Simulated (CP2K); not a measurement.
**revPBE-D3(BJ)/TZV2P-MOLOPT-PBE-GTH (core potential) run of BBrCl2 (SMILES ClB(Cl)Br)**

Aim: the vertical singlet–triplet gap of BBrCl2 at revPBE-D3(BJ)/TZV2P-MOLOPT-PBE-GTH (core potential), from 2 runs. 

The calculation is run with CP2K 2026.2.

1 further run of the same task is left out (set aside as unsound or not needed).

## 1. Starting point

The species is BBrCl2 (4 atoms), meant as a singlet with charge 0. As SMILES, `ClB(Cl)Br`. The coordinates come from a PBE0-D4/def2-TZVP relaxation.

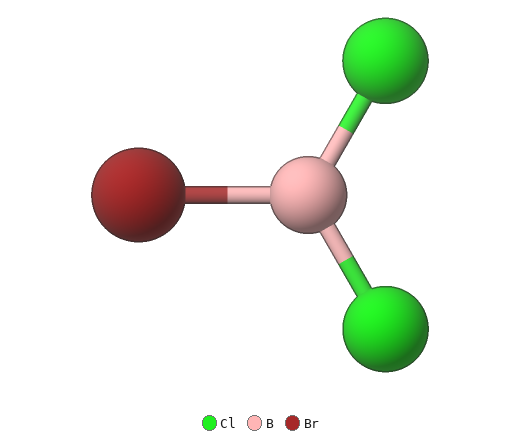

The structure, seen from a chosen angle (chlorine green, boron pink, bromine red).

## 2. A single-point energy at revPBE-D3(BJ)/TZV2P-MOLOPT-PBE-GTH (core potential)

The input, qs.inp:

```
&FORCE_EVAL
   METHOD QUICKSTEP
   &DFT
      BASIS_SET_FILE_NAME BASIS_MOLOPT_UZH
      POTENTIAL_FILE_NAME POTENTIAL_UZH
      # Quickstep
      &QS
         METHOD GPW
         EPS_DEFAULT 1.0E-10
      &END
      &MGRID
         CUTOFF 400
         REL_CUTOFF 50
         NGRIDS 4
      &END
      # isolated system
      &POISSON
         PERIODIC NONE
         POISSON_SOLVER MULTIPOLE
      &END
      &SCF
         SCF_GUESS ATOMIC
         EPS_SCF 1.0E-06
         MAX_SCF 30
         &OT
            MINIMIZER DIIS
            PRECONDITIONER FULL_SINGLE_INVERSE
         &END
         &OUTER_SCF
            EPS_SCF 1.0E-06
            MAX_SCF 8
         &END
      &END
      # functional
      &XC
         &XC_FUNCTIONAL
            &PBE
               PARAMETRIZATION REVPBE
            &END
         &END
         &VDW_POTENTIAL
            POTENTIAL_TYPE PAIR_POTENTIAL
            &PAIR_POTENTIAL
               TYPE DFTD3(BJ)
               PARAMETER_FILE_NAME dftd3.dat
               REFERENCE_FUNCTIONAL revPBE
               R_CUTOFF 15
            &END
         &END
      &END
      &PRINT
         &MOMENTS
            PERIODIC F
            REFERENCE COM
            MAX_MOMENT 1
         &END
         &MO_CUBES
            NLUMO 1
            NHOMO -1
            WRITE_CUBE F
         &END
         &HIRSHFELD OFF
         &END
      &END
   &END
   &SUBSYS
      # box in angstrom
      &CELL
         ABC 8.6 9.7 9.7
         PERIODIC NONE
      &END
      &COORD
         Cl     0.582100     0.666000     1.510800
         B      0.037200    -0.038100     0.022100
         Cl     0.444300    -1.679200    -0.365600
         Br    -1.008100     0.991100    -1.187600
      &END
      &TOPOLOGY
         &CENTER_COORDINATES
         &END
      &END
      &KIND Cl
         BASIS_SET TZV2P-MOLOPT-PBE-GTH-q7
         POTENTIAL GTH-PBE-q7
      &END
      &KIND B
         BASIS_SET TZV2P-MOLOPT-PBE-GTH-q3
         POTENTIAL GTH-PBE-q3
      &END
      &KIND Br
         BASIS_SET TZV2P-MOLOPT-PBE-GTH-q7
         POTENTIAL GTH-PBE-q7
      &END
   &END
&END

&GLOBAL
   PROJECT qs
   RUN_TYPE ENERGY
   PRINT_LEVEL MEDIUM
&END
```

The run is started by

```console
OMP_NUM_THREADS=1 cp2k.psmp -i qs.inp > qs.out 2>&1
```

Output:

```text
CP2K| version string:                                       CP2K version 2026.2
[...]
 GLOBAL| Method name                                                        CP2K
[...]
 GLOBAL| Run type                                                         ENERGY
[...]
 DFT| Spin restricted Kohn-Sham (RKS) calculation                            RKS
 DFT| Multiplicity                                                             1
[...]
 DFT| Charge                                                                   0
[...]
 FUNCTIONAL| PBE:
[...]
 QS| Method:                                                                 GPW
[...]
 QS| Density cutoff [a.u.]:                                                200.0
[...]
 QS| Relative density cutoff [a.u.]:                                        25.0
[...]
                             - Atoms:                                          4
[...]
                             - Spherical basis functions:                    116
[...]
 Number of electrons:                                                         24
[...]
     1 OT DIIS     0.80E-01    0.9     0.09156453       -44.8799317013 -4.49E+01
[...]
     4 OT DIIS     0.80E-01    1.0     0.00000068       -46.3697390516 -8.14E-10
  *** SCF run converged in     4 steps ***
[...]
  Overlap energy of the core charge distribution:               0.00000051139735
  Self energy of the core charge distribution:               -101.07874436376935
  Core Hamiltonian energy:                                     23.63071681002534
  Hartree energy:                                              40.63504050681141
  Exchange-correlation energy:                                 -9.54530171576135
  Dispersion energy:                                           -0.01145080034288
  Total energy:                                               -46.36973905163949
[...]
                     Mulliken Population Analysis
 #  Atom  Element  Kind  Atomic population                           Net charge
       1     Cl       1          7.232471                             -0.232471
       2     B        2          2.422956                              0.577044
       3     Cl       1          7.231860                             -0.231860
       4     Br       3          7.112712                             -0.112712
 # Total charge                             24.000000                  0.000000
[...]
  Dipole moment [Debye]
    X=  0.2332483E-01 Y= -0.3366110E-01 Z=  0.3124964E-01  Total=      0.0515137
[...]
 HOMO - LUMO gap [eV] :    4.610410
 ENERGY| Total FORCE_EVAL ( QS ) energy [hartree]            -46.369739051639492
[...]
```

It took 34 s on 1 thread of Arm Neoverse V1, shared host; peak memory 0.68 GiB.

## 3. The triplet at the same level

The input, job.inp:

```
&GLOBAL
    PROJECT_NAME job
    RUN_TYPE ENERGY
    PRINT_LEVEL MEDIUM
&END

&FORCE_EVAL
    METHOD QUICKSTEP
    &DFT
        BASIS_SET_FILE_NAME BASIS_MOLOPT_UZH
        POTENTIAL_FILE_NAME POTENTIAL_UZH
        MULTIPLICITY 3
        UNRESTRICTED_KOHN_SHAM T
        ! Quickstep
        &QS
            METHOD GPW
            EPS_DEFAULT 1.0E-10
        &END
        ! plane-wave cutoff in Ry
        &MGRID
            CUTOFF 400
            REL_CUTOFF 50
            NGRIDS 4
        &END
        &POISSON
            PERIODIC NONE
            POISSON_SOLVER MULTIPOLE
        &END
        ! SCF settings
        &SCF
            SCF_GUESS ATOMIC
            EPS_SCF 1.0E-06
            MAX_SCF 30
            &OT
                MINIMIZER CG
                PRECONDITIONER FULL_ALL
            &END
            &OUTER_SCF
                EPS_SCF 1.0E-06
                MAX_SCF 8
            &END
        &END
        ! exchange and correlation
        &XC
            &XC_FUNCTIONAL
                &PBE
                    PARAMETRIZATION REVPBE
                &END
            &END
            &VDW_POTENTIAL
                POTENTIAL_TYPE PAIR_POTENTIAL
                &PAIR_POTENTIAL
                    TYPE DFTD3(BJ)
                    PARAMETER_FILE_NAME dftd3.dat
                    REFERENCE_FUNCTIONAL revPBE
                    R_CUTOFF 15
                &END
            &END
        &END
        &PRINT
            &MOMENTS
                PERIODIC F
                REFERENCE COM
                MAX_MOMENT 1
            &END
            &MO_CUBES
                NLUMO 5
                NHOMO -1
                WRITE_CUBE F
            &END
            &HIRSHFELD OFF
            &END
        &END
    &END
    ! atoms, cell and kinds
    &SUBSYS
        &CELL
            ABC 8.6 9.7 9.7
            PERIODIC NONE
        &END
        &COORD
            Cl     5.095100     5.860050     6.199200
            B      4.550200     5.155950     4.710500
            Cl     4.957300     3.514850     4.322800
            Br     3.504900     6.185150     3.500800
        &END
        &KIND Cl
            BASIS_SET TZV2P-MOLOPT-PBE-GTH-q7
            POTENTIAL GTH-PBE-q7
        &END
        &KIND B
            BASIS_SET TZV2P-MOLOPT-PBE-GTH-q3
            POTENTIAL GTH-PBE-q3
        &END
        &KIND Br
            BASIS_SET TZV2P-MOLOPT-PBE-GTH-q7
            POTENTIAL GTH-PBE-q7
        &END
    &END
&END
```

The run is started by

```console
OMP_NUM_THREADS=1 cp2k.psmp -i job.inp > job.out 2>&1
```

Output, cut to the lines that bear on the results:

```text
CP2K| version string:                                       CP2K version 2026.2
[...]
 GLOBAL| Method name                                                        CP2K
[...]
 GLOBAL| Run type                                                         ENERGY
[...]
 DFT| Spin unrestricted (spin-polarized) Kohn-Sham calculation               UKS
 DFT| Multiplicity                                                             3
[...]
 DFT| Charge                                                                   0
[...]
 FUNCTIONAL| PBE:
[...]
 QS| Method:                                                                 GPW
[...]
 QS| Density cutoff [a.u.]:                                                200.0
[...]
 QS| Relative density cutoff [a.u.]:                                        25.0
[...]
                             - Atoms:                                          4
[...]
                             - Spherical basis functions:                    116
[...]
 Number of electrons:                                                         13
[...]
     1 OT CG       0.15E+00    1.5     0.04914594       -45.1669080657 -4.52E+01
[...]
    21 OT CG       0.40E+00    1.6     0.00000094       -46.2013719494 -1.25E-09
  *** SCF run converged in    21 steps ***
[...]
  Overlap energy of the core charge distribution:               0.00000051139735
  Self energy of the core charge distribution:               -101.07874436376935
  Core Hamiltonian energy:                                     23.79874314692875
  Hartree energy:                                              40.63395854523203
  Exchange-correlation energy:                                 -9.54387898889014
  Dispersion energy:                                           -0.01145080034288
  Total energy:                                               -46.20137194944425
[...]
                     Mulliken Population Analysis
 #  Atom  Element  Kind  Atomic population (alpha,beta) Net charge  Spin moment
       1     Cl       1         3.774796     3.437642    -0.212439     0.337154
       2     B        2         1.667495     0.882546     0.449959     0.784949
       3     Cl       1         3.774905     3.437953    -0.212858     0.336952
[...]
  Dipole moment [Debye]
    X= -0.4535162E+00 Y=  0.4406856E+00 Z= -0.5149418E+00  Total=      0.8155034
[...]
 HOMO - LUMO gap [eV] :    0.476477
 ENERGY| Total FORCE_EVAL ( QS ) energy [hartree]            -46.201371949444251
[...]
```

Wall time 2.2 min (1 thread of Arm Neoverse V1, shared host); peak memory 0.85 GiB.

## 4. Results

At revPBE-D3(BJ)/TZV2P-MOLOPT-PBE-GTH (core potential):

| quantity | value |
| --- | --- |
| singlet: total energy | -46.36974 Eh |
| singlet: dipole moment | 0.05 D |
| singlet: HOMO energy | -7.18 eV |
| singlet: LUMO energy | -2.56 eV |
| singlet: HOMO–LUMO gap | 4.61 eV |
| singlet: dispersion energy | -30.06 kJ/mol |
| triplet: total energy | -46.20137 Eh |
| triplet: dipole moment | 0.82 D |
| triplet: HOMO energy (highest over α and β) | -2.63 eV |
| triplet: dispersion energy | -30.06 kJ/mol |
| triplet: ⟨S²⟩ | 2.006 |
| vertical energy of the triplet above the singlet | 4.582 eV |

At this shape the triplet lies 4.58 eV (106 kcal/mol) above the singlet.
